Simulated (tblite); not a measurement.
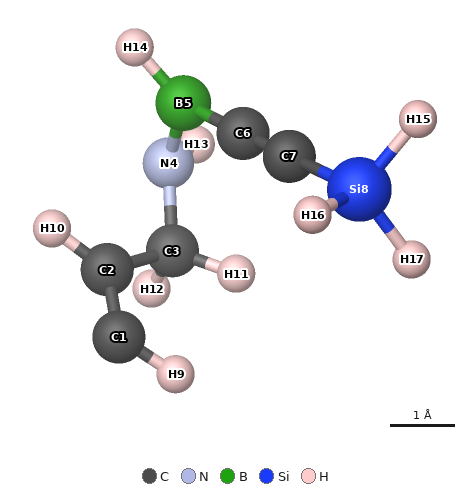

The structure as given in the input (ball-and-stick view, seen at a tilt; atoms are numbered from 1 in the order of the input).

C5H9BNSi: geometry relaxation (part 1 of 3)

C5H9BNSi, multiplicity 2, computed with GFN2-xTB geometry optimisation, gas phase (tblite 0.8.0).

It belongs to a series of runs on one base structure; here: H removed from sp2 C.

**Input**
```
{"job": {"kind": "relax", "xc": "GFN2-xTB", "basis": "xTB"}, "charge": 0, "multiplicity": 2}
C      1.125000     2.286400     0.421300
C      1.693400     1.125900     0.663600
C      1.834900     0.172300    -0.473900
N      1.939800    -1.134800     0.053500
B      0.769400    -1.596000     0.909200
C     -0.626500    -1.033600     0.572900
C     -1.729000    -0.595700     0.331100
Si    -3.397300     0.041000    -0.028000
H      0.783000     2.470500    -0.586800
H      2.057600     0.860100     1.654700
H      1.001700     0.314300    -1.204000
H      2.801700     0.458200    -0.958500
H      2.320000    -1.849400    -0.567700
H      1.012300    -2.079500     1.950900
H     -4.372500    -1.073000    -0.013600
H     -3.824700     1.059200     0.929600
H     -3.395700     0.586000    -1.377700
```

The first line tells a small driver script what to run in tblite; the rest is the geometry in Å.

Run as:
```bash
OMP_NUM_THREADS=1 python <driver script> task.json out
```

**Log**
```
step      E/eV     max force
  0    -570.45315    2.734
  1    -570.64253    1.616
  2    -570.69650    1.625
  3    -570.75603    0.984
  4    -570.83756    1.238
  5    -570.91962    1.269
  6    -571.07049    1.006
  7    -571.14508    0.989
  8    -571.29656    0.931
  9    -571.36325    1.417
 10    -571.40425    0.804
 11    -571.44868    0.527
 12    -571.48748    0.489
 13    -571.51102    0.450
 14    -571.54734    0.399
 15    -571.57118    0.439
 16    -571.58883    0.294
 17    -571.60027    0.287
 18    -571.61192    0.299
 19    -571.62349    0.242
 20    -571.63356    0.223
 21    -571.64184    0.269
 22    -571.64976    0.248
 23    -571.65777    0.269
 24    -571.66589    0.251
 25    -571.67356    0.226
 26    -571.67971    0.238
 27    -571.68491    0.216
 28    -571.69014    0.250
 29    -571.69428    0.173
 30    -571.69745    0.145
 31    -571.70059    0.205
 32    -571.70468    0.214
 33    -571.70970    0.226
 34    -571.71445    0.312
 35    -571.71881    0.172
 36    -571.72264    0.143
 37    -571.72627    0.211
 38    -571.73066    0.290
 39    -571.73575    0.262
 40    -571.74058    0.163
 41    -571.74411    0.113
 42    -571.74652    0.131
 43    -571.74838    0.140
 44    -571.75013    0.100
 45    -571.75170    0.173
 46    -571.75314    0.092
 47    -571.75460    0.098
 48    -571.75601    0.148
 49    -571.75792    0.150
 50    -571.76042    0.115
 51    -571.76234    0.116
 52    -571.76342    0.080
 53    -571.76414    0.090
 54    -571.76496    0.086
 55    -571.76607    0.107
 56    -571.76712    0.095
 57    -571.76790    0.067
 58    -571.76847    0.052
 59    -571.76899    0.051
 60    -571.76944    0.059
 61    -571.76984    0.061
 62    -571.77021    0.055
 63    -571.77063    0.051
 64    -571.77112    0.076
 65    -571.77169    0.074
 66    -571.77227    0.076
 67    -571.77275    0.056
 68    -571.77311    0.045
 69    -571.77343    0.050
 70    -571.77384    0.074
 71    -571.77433    0.079
 72    -571.77479    0.061
 73    -571.77512    0.063
 74    -571.77543    0.069
 75    -571.77591    0.111
 76    -571.77664    0.132
 77    -571.77755    0.100
 78    -571.77838    0.068
 79    -571.77904    0.075
 80    -571.77991    0.134
 81    -571.78142    0.188
 82    -571.78403    0.196
 83    -571.78569    0.169
 84    -571.78799    0.190
 85    -571.78932    0.098
 86    -571.79106    0.105
 87    -571.79274    0.148
 88    -571.79475    0.142
 89    -571.79645    0.143
 90    -571.79654    0.245
 91    -571.79829    0.071
 92    -571.79901    0.071
 93    -571.80204    0.159
 94    -571.80304    0.081
 95    -571.80360    0.055
 96    -571.80422    0.072
 97    -571.80451    0.058
 98    -571.80481    0.046
 99    -571.80504    0.033
100    -571.80529    0.041
101    -571.80554    0.045
102    -571.80573    0.039
103    -571.80586    0.031
104    -571.80597    0.026
105    -571.80610    0.027
106    -571.80627    0.027
107    -571.80643    0.024
108    -571.80653    0.020
109    -571.80662    0.030
110    -571.80673    0.032
111    -571.80679    0.022
112    -571.80684    0.018
113    -571.80689    0.016
114    -571.80695    0.019
115    -571.80703    0.019
116    -571.80708    0.012
117    -571.80709    0.010
```

**Trajectory as extended XYZ (Å, eV, eV/Å), 29 of the 118 frames kept, from step=0 to step=117**
```
17
Properties=species:S:1:pos:R:3:forces:R:3 step=0 energy=-570.45315
C     1.1250    2.2864    0.4213    0.3850  -1.2240  -0.4430
C     1.6934    1.1259    0.6636   -0.7460   1.9270   1.0400
C     1.8349    0.1723   -0.4739    0.6730  -0.0370  -1.1900
N     1.9398   -1.1348    0.0535   -1.6080  -1.9600   1.0230
B     0.7694   -1.5960    0.9092    0.7940   1.3720  -0.9200
C    -0.6265   -1.0336    0.5729    1.1260  -0.3930   0.5150
C    -1.7290   -0.5957    0.3311    0.2010  -0.1000   0.0910
Si   -3.3973    0.0410   -0.0280   -0.9000  -0.0540  -0.1470
H     0.7830    2.4705   -0.5868   -0.2490   0.7620   0.3260
H     2.0576    0.8601    1.6547    0.0080  -0.1630  -0.4670
H     1.0017    0.3143   -1.2040    0.3630  -0.0160   0.2240
H     2.8017    0.4582   -0.9585   -0.4600  -0.3290  -0.0850
H     2.3200   -1.8494   -0.5677    0.1960   0.4560   0.4610
H     1.0123   -2.0795    1.9509   -0.1430  -0.5030  -0.3520
H    -4.3725   -1.0730   -0.0136    0.1970   0.0920   0.0680
H    -3.8247    1.0592    0.9296    0.1100   0.0230   0.0760
H    -3.3957    0.5860   -1.3777    0.0520   0.1480  -0.2190
17
Properties=species:S:1:pos:R:3:forces:R:3 step=4 energy=-570.83756
C     1.1190    2.2774    0.3981   -0.4870   0.8330  -0.5020
C     1.6752    1.1597    0.6706    0.5660  -0.9510   0.5540
C     1.8473    0.1406   -0.4732    0.1510   0.6860  -0.6740
N     1.8653   -1.1749    0.0448   -0.2720  -0.3080   0.3070
B     0.7928   -1.5360    0.9142   -0.0360   0.0270  -0.1410
C    -0.5954   -1.0221    0.6062   -0.6950   0.6260   0.1310
C    -1.7130   -0.6061    0.3408    0.3430  -0.1420   0.1460
Si   -3.4169    0.0309   -0.0361    0.2040   0.0600  -0.0580
H     0.7498    2.5492   -0.5797   -0.1040   0.4120   0.3950
H     2.0668    0.8429    1.6456   -0.2130   0.1950  -0.5570
H     1.0303    0.3109   -1.1912   -0.0030   0.0090  -0.0450
H     2.7930    0.4219   -0.9768   -0.1490  -0.3930   0.1100
H     2.3589   -1.8365   -0.5175    0.5840  -0.2310   0.3110
H     0.9946   -2.1278    1.8952    0.0030  -0.6170  -0.0220
H    -4.3677   -1.0785   -0.0069   -0.0240  -0.0980   0.0370
H    -3.8148    1.0615    0.9368    0.1160  -0.1080  -0.0630
H    -3.3920    0.5988   -1.3943    0.0160  -0.0010   0.0720
17
Properties=species:S:1:pos:R:3:forces:R:3 step=8 energy=-571.29656
C     1.0873    2.3034    0.3449    0.3340  -0.2990   0.5330
C     1.6694    1.1746    0.6098   -0.1890   0.3780  -0.7850
C     1.8546    0.1317   -0.5160   -0.3060  -0.5630  -0.1890
N     1.7573   -1.2289   -0.0195    0.3130   0.3750   0.3820
B     0.7825   -1.5055    0.9545   -0.3720  -0.5480  -0.4370
C    -0.5985   -0.8603    0.7424    0.8300  -0.3140   0.2820
C    -1.7225   -0.6026    0.3737   -0.1530   0.2570   0.0380
Si   -3.3994    0.0167   -0.0617   -0.1980  -0.1080   0.0630
H     0.6511    2.8032   -0.4923    0.0440  -0.1100   0.1200
H     2.0535    0.8491    1.5639   -0.0460   0.2030   0.0510
H     1.0483    0.3228   -1.2234   -0.0340  -0.0210  -0.2860
H     2.8113    0.2663   -1.0137    0.1890   0.1640  -0.0380
H     2.5491   -1.8287   -0.2647   -0.3860   0.4200   0.5350
H     0.9464   -2.3767    1.7385   -0.1160   0.0590  -0.2120
H    -4.3557   -1.1052    0.0125    0.1090   0.1240  -0.0740
H    -3.7622    1.0335    0.9291   -0.0220   0.0430   0.0110
H    -3.3797    0.6185   -1.4012    0.0040  -0.0600   0.0050
17
Properties=species:S:1:pos:R:3:forces:R:3 step=13 energy=-571.51102
C     1.1000    2.3254    0.3755   -0.0040   0.0080  -0.2240
C     1.6731    1.1807    0.5200   -0.0820   0.2280   0.2250
C     1.8381    0.0989   -0.5688    0.0280   0.2930   0.1660
N     1.7515   -1.1983    0.0382    0.2200  -0.0230  -0.1220
B     0.7347   -1.5828    0.9013    0.1900  -0.0480   0.1810
C    -0.5756   -0.8529    0.7926   -0.3780  -0.1670  -0.1770
C    -1.6927   -0.5616    0.4161   -0.1210   0.1630   0.0550
Si   -3.3851    0.0057   -0.0508   -0.0380   0.1980   0.0450
H     0.6330    2.8638   -0.4201    0.0090   0.0310   0.0800
H     2.0361    0.8900    1.5000    0.1390  -0.1080  -0.1290
H     1.0490    0.2991   -1.2976    0.0200  -0.2770  -0.1280
H     2.8201    0.2379   -1.0306   -0.0510  -0.0200  -0.0980
H     2.5760   -1.7657   -0.0851    0.0660   0.0730   0.1570
H     0.9070   -2.4645    1.6503   -0.0930  -0.2260  -0.0920
H    -4.3433   -1.1077    0.0040    0.0980   0.0250  -0.0310
H    -3.7540    1.0355    0.9311   -0.0420  -0.0230  -0.0390
H    -3.3747    0.6084   -1.3996    0.0370  -0.1260   0.1290
17
Properties=species:S:1:pos:R:3:forces:R:3 step=17 energy=-571.60027
C     1.1010    2.3629    0.3562    0.0070  -0.0110   0.0260
C     1.6618    1.2147    0.4829    0.0760  -0.0750  -0.0670
C     1.8347    0.1058   -0.5766    0.0230  -0.1690  -0.0770
N     1.7624   -1.1782    0.0756   -0.0860   0.0450   0.1730
B     0.7267   -1.6174    0.8934   -0.0840  -0.0520  -0.1050
C    -0.6041   -0.9121    0.7957   -0.0200  -0.0690  -0.1350
C    -1.6931   -0.4939    0.4668   -0.0820  -0.0780  -0.0260
Si   -3.3829    0.0284   -0.0313   -0.0800   0.0390   0.0460
H     0.5995    2.9558   -0.3651   -0.0480   0.0640  -0.1210
H     2.0667    0.8908    1.4348    0.0690   0.0910   0.0370
H     1.0759    0.2079   -1.3590   -0.1590  -0.0180   0.1880
H     2.8064    0.2081   -1.0673    0.1070   0.1170   0.0900
H     2.6253   -1.6896    0.0940    0.2780  -0.0070  -0.0700
H     0.8483   -2.5923    1.5319    0.0610  -0.0450  -0.0050
H    -4.3114   -1.1091   -0.0062    0.0520   0.0080   0.0350
H    -3.7645    1.0483    0.9384   -0.1560   0.1300   0.0640
H    -3.3597    0.5818   -1.3873    0.0420   0.0310  -0.0520
17
Properties=species:S:1:pos:R:3:forces:R:3 step=21 energy=-571.64184
C     1.1053    2.3655    0.3461   -0.0250   0.0100  -0.1130
C     1.6726    1.2193    0.4786   -0.0010   0.0470   0.0150
C     1.8386    0.0954   -0.5734   -0.0220   0.0820   0.1730
N     1.7891   -1.1690    0.1174    0.1800  -0.1450  -0.1380
B     0.7165   -1.6447    0.8681    0.0570  -0.1150  -0.0720
C    -0.6339   -0.9706    0.7341    0.0500   0.0460  -0.0790
C    -1.7178   -0.4934    0.4699    0.0480  -0.1260  -0.0100
Si   -3.4055    0.0614   -0.0117    0.0670   0.0120   0.0090
H     0.5979    2.9538   -0.3853    0.0510  -0.0910   0.0480
H     2.0995    0.9095    1.4301   -0.0030   0.1260  -0.0790
H     1.0454    0.1673   -1.3268    0.0590   0.0420   0.1290
H     2.8155    0.2435   -1.0540   -0.1620  -0.1080   0.0060
H     2.6711   -1.6661    0.0985   -0.1460   0.0780   0.1520
H     0.8522   -2.6147    1.5212    0.0040   0.0410  -0.0850
H    -4.2914   -1.1050   -0.0022   -0.0700  -0.0060   0.0610
H    -3.8161    1.0845    0.9518   -0.0820   0.0240  -0.0450
H    -3.3459    0.5753   -1.3859   -0.0050   0.0820   0.0270
17
Properties=species:S:1:pos:R:3:forces:R:3 step=25 energy=-571.67356
C     1.1054    2.3774    0.3169    0.0210   0.0510   0.0230
C     1.6787    1.2383    0.4581    0.0120  -0.0120   0.1100
C     1.8354    0.0854   -0.5470    0.0130  -0.0440  -0.1000
N     1.8113   -1.1831    0.1329   -0.0010   0.0570   0.0300
B     0.7145   -1.6942    0.8177   -0.0450   0.0210   0.0240
C    -0.6312   -1.0003    0.6836    0.0870  -0.1010  -0.0530
C    -1.7245   -0.5154    0.4804   -0.0640   0.0210  -0.0710
Si   -3.4066    0.0833    0.0072    0.0190  -0.0910   0.0050
H     0.5845    2.9794   -0.3827   -0.0640  -0.0100  -0.1260
H     2.1313    0.9635    1.4003    0.0940   0.0570   0.1980
H     1.0342    0.1383   -1.2829   -0.1250   0.0290  -0.0420
H     2.7918    0.2248   -1.0543    0.0820  -0.0220  -0.0880
H     2.7173   -1.6225    0.2013   -0.0500   0.0080   0.0590
H     0.8419   -2.6724    1.4529   -0.0240  -0.0310  -0.0290
H    -4.2860   -1.0995    0.0188   -0.0030   0.1300   0.0410
H    -3.8718    1.1162    0.9483    0.0580  -0.1030  -0.1170
H    -3.3330    0.5928   -1.3750   -0.0100   0.0400   0.1370
17
Properties=species:S:1:pos:R:3:forces:R:3 step=29 energy=-571.69428
C     1.1122    2.3875    0.2994    0.0200  -0.0430   0.0000
C     1.6893    1.2518    0.4747    0.0900   0.0400  -0.0420
C     1.8345    0.0827   -0.5378   -0.0090   0.0940   0.0520
N     1.8220   -1.1816    0.1450   -0.0240   0.0320   0.0610
B     0.7130   -1.7215    0.7857    0.0410   0.0020   0.0170
C    -0.6290   -1.0391    0.6259   -0.1730  -0.0010   0.0020
C    -1.7250   -0.5407    0.4673    0.1240  -0.0340  -0.0400
Si   -3.3999    0.0817    0.0203   -0.0250   0.0020  -0.0250
H     0.5726    2.9670   -0.4132    0.0370  -0.1410   0.0000
H     2.1692    1.0155    1.4221   -0.0340   0.0170  -0.0800
H     1.0042    0.1315   -1.2483    0.0510   0.0420   0.0430
H     2.7832    0.2141   -1.0699   -0.0690   0.0280  -0.0180
H     2.7330   -1.5985    0.2646   -0.0030   0.0460   0.0080
H     0.8357   -2.7017    1.4151   -0.0170  -0.0660   0.0000
H    -4.2947   -1.0736    0.0439   -0.1080  -0.0740   0.0070
H    -3.8997    1.1187    0.9232    0.0840   0.0160   0.0780
H    -3.3275    0.6183   -1.3413    0.0130   0.0420  -0.0620
17
Properties=species:S:1:pos:R:3:forces:R:3 step=33 energy=-571.70970
C     1.1248    2.3916    0.2948   -0.0200   0.0780  -0.0020
C     1.7217    1.2688    0.4786   -0.0360   0.0510   0.0220
C     1.8326    0.0983   -0.5194    0.0150  -0.1070  -0.0080
N     1.8258   -1.1609    0.1752    0.0920  -0.0880   0.0040
B     0.7119   -1.7443    0.7665   -0.0560  -0.0330   0.0350
C    -0.6461   -1.0953    0.5798    0.1330  -0.0020   0.0680
C    -1.7213   -0.5534    0.4402   -0.2110   0.0130  -0.0810
Si   -3.4046    0.0788    0.0245   -0.0530  -0.0080  -0.0470
H     0.5724    2.9117   -0.4486   -0.0390  -0.0010  -0.0750
H     2.1977    1.0555    1.4264    0.1100  -0.0660   0.0270
H     0.9911    0.1357   -1.2140   -0.0510   0.0830   0.0360
H     2.7600    0.2227   -1.0868    0.0350  -0.0210   0.0170
H     2.7427   -1.5659    0.3095   -0.0750   0.1010   0.0220
H     0.8277   -2.7336    1.3900    0.0360   0.0130  -0.0540
H    -4.3263   -1.0666    0.0619    0.0260   0.0540  -0.0270
H    -3.8960    1.1244    0.9274    0.1190  -0.0350   0.0730
H    -3.3210    0.6444   -1.3295   -0.0240  -0.0320  -0.0110
17
Properties=species:S:1:pos:R:3:forces:R:3 step=38 energy=-571.73066
C     1.1337    2.4029    0.2808    0.0260  -0.0350  -0.0120
C     1.7523    1.2952    0.4957    0.0180  -0.0950  -0.0160
C     1.8299    0.1055   -0.4988   -0.0480   0.0720   0.0290
N     1.8199   -1.1544    0.1942   -0.0610   0.0960  -0.0060
B     0.7003   -1.7596    0.7632    0.1130   0.0700  -0.0860
C    -0.6579   -1.1138    0.5682   -0.2080   0.0640  -0.0570
C    -1.7420   -0.5967    0.3801    0.2280  -0.1650   0.0690
Si   -3.4190    0.0685    0.0057   -0.0280   0.0360   0.0240
H     0.5630    2.8442   -0.5050    0.0230   0.0000   0.0420
H     2.2534    1.0833    1.4335    0.0340   0.0720  -0.0620
H     0.9624    0.1853   -1.1584    0.0260  -0.1020   0.0040
H     2.7446    0.2104   -1.0971   -0.0730  -0.0030   0.0970
H     2.7460   -1.5203    0.3612   -0.0490  -0.0200   0.0320
H     0.8325   -2.7657    1.3524   -0.0150   0.0160   0.0080
H    -4.3721   -1.0487    0.0712    0.0280   0.0640  -0.0770
H    -3.8233    1.1054    0.9602    0.0670  -0.0190   0.0450
H    -3.3309    0.6706   -1.3306   -0.0800  -0.0510  -0.0340
17
Properties=species:S:1:pos:R:3:forces:R:3 step=42 energy=-571.74652
C     1.1522    2.4146    0.2627   -0.0110   0.0320   0.0250
C     1.7753    1.3138    0.5004    0.0490   0.0670  -0.0480
C     1.8141    0.1194   -0.4742    0.0060  -0.0630  -0.0010
N     1.8152   -1.1254    0.2347    0.0350  -0.1010   0.0020
B     0.6934   -1.7826    0.7257   -0.0170  -0.0160   0.0850
C    -0.6764   -1.1648    0.5286    0.0830  -0.0220  -0.0990
C    -1.7567   -0.6450    0.3480   -0.0810   0.0240   0.0050
Si   -3.4190    0.0779    0.0090    0.0200  -0.0310  -0.0130
H     0.5571    2.7950   -0.5367   -0.0170   0.0450   0.0450
H     2.3314    1.1347    1.4114    0.0040   0.0550  -0.0070
H     0.9350    0.1738   -1.1180   -0.0070  -0.0010  -0.0130
H     2.7172    0.2057   -1.0876    0.0100   0.0340  -0.0060
H     2.7437   -1.4575    0.4562   -0.0690  -0.0160  -0.0110
H     0.8255   -2.8014    1.2895    0.0250  -0.0250   0.0440
H    -4.3964   -1.0141    0.0558   -0.0350   0.0140  -0.0280
H    -3.7605    1.0973    1.0053    0.0510  -0.0030  -0.0020
H    -3.3581    0.6706   -1.3342   -0.0450   0.0050   0.0210
17
Properties=species:S:1:pos:R:3:forces:R:3 step=46 energy=-571.75314
C     1.1595    2.4268    0.2562    0.0090  -0.0070  -0.0350
C     1.7984    1.3344    0.4925   -0.0440  -0.0280   0.0230
C     1.8075    0.1162   -0.4605    0.0260   0.0410   0.0000
N     1.8121   -1.1272    0.2513   -0.0470   0.0610   0.0250
B     0.6898   -1.8005    0.7197   -0.0140  -0.0210  -0.0300
C    -0.6763   -1.1874    0.4850   -0.0460  -0.0470   0.0060
C    -1.7655   -0.6749    0.3327    0.0460  -0.0150  -0.0410
Si   -3.4172    0.0743    0.0080   -0.0270   0.0010   0.0090
H     0.5477    2.7838   -0.5414   -0.0320   0.0680   0.0460
H     2.3715    1.1810    1.3978    0.0310   0.0050  -0.0390
H     0.9206    0.1711   -1.0955    0.0230  -0.0070   0.0310
H     2.7025    0.2030   -1.0858    0.0240  -0.0310  -0.0210
H     2.7358   -1.4348    0.5109    0.0720  -0.0550  -0.0180
H     0.8261   -2.8294    1.2669   -0.0110   0.0350   0.0570
H    -4.4205   -0.9921    0.0457   -0.0430  -0.0200   0.0020
H    -3.7170    1.0898    1.0221    0.0360  -0.0080  -0.0060
H    -3.3821    0.6780   -1.3288   -0.0040   0.0270  -0.0100
17
Properties=species:S:1:pos:R:3:forces:R:3 step=50 energy=-571.76042
C     1.1638    2.4310    0.2528   -0.0260   0.0400   0.0180
C     1.7993    1.3376    0.4901    0.0420   0.0260  -0.0270
C     1.8122    0.1183   -0.4579   -0.0160  -0.0570   0.0180
N     1.8062   -1.1237    0.2603    0.0840  -0.0650   0.0380
B     0.6845   -1.8010    0.7301    0.0760   0.0370  -0.0780
C    -0.6846   -1.2060    0.4686    0.0230  -0.0400   0.0650
C    -1.7705   -0.6904    0.3094   -0.0740  -0.0050  -0.0780
Si   -3.4241    0.0666    0.0011    0.0130  -0.0280  -0.0350
H     0.5323    2.8087   -0.5195   -0.0030   0.0110   0.0450
H     2.3970    1.1965    1.3817    0.0030  -0.0010  -0.0130
H     0.9225    0.1708   -1.0869    0.0100   0.0130  -0.0420
H     2.7101    0.2005   -1.0828   -0.0480  -0.0470   0.0190
H     2.7318   -1.4552    0.4967   -0.0590   0.0390  -0.0020
H     0.8302   -2.8152    1.3032   -0.0280   0.0400   0.0200
H    -4.4475   -0.9862    0.0278    0.0180   0.0360   0.0400
H    -3.6618    1.0780    1.0358   -0.0240  -0.0160  -0.0200
H    -3.4085    0.6818   -1.3337    0.0090   0.0180   0.0330
17
Properties=species:S:1:pos:R:3:forces:R:3 step=54 energy=-571.76496
C     1.1683    2.4421    0.2482    0.0070  -0.0230   0.0200
C     1.8134    1.3526    0.4803    0.0100  -0.0110  -0.0210
C     1.8100    0.1139   -0.4473   -0.0010   0.0270  -0.0230
N     1.8101   -1.1240    0.2774   -0.0670   0.0510  -0.0170
B     0.6856   -1.8152    0.7133   -0.0340   0.0170   0.0710
C    -0.6893   -1.2308    0.4516   -0.0070   0.0100  -0.0330
C    -1.7754   -0.7181    0.2776    0.0190  -0.0500  -0.0340
Si   -3.4238    0.0581   -0.0047   -0.0070   0.0210   0.0030
H     0.5155    2.8218   -0.5043   -0.0030  -0.0010   0.0280
H     2.4296    1.2300    1.3621    0.0180  -0.0220  -0.0180
H     0.9183    0.1708   -1.0741   -0.0020  -0.0370   0.0070
H     2.6989    0.1806   -1.0843    0.0240   0.0000   0.0020
H     2.7320   -1.4422    0.5361    0.0240   0.0240  -0.0030
H     0.8231   -2.8225    1.2993    0.0030   0.0000   0.0040
H    -4.4700   -0.9694    0.0312    0.0170   0.0040   0.0320
H    -3.6301    1.0667    1.0398   -0.0230  -0.0190  -0.0030
H    -3.4231    0.6977   -1.3256    0.0200   0.0100  -0.0160
```

Run time: the GFN2-xTB geometry optimisation behind this (17 atoms in its input) took 0.9 s of wall time on one thread of Arm Neoverse V1, with a peak memory of 0.18 GiB. The host was shared with other jobs, which can slow a run.
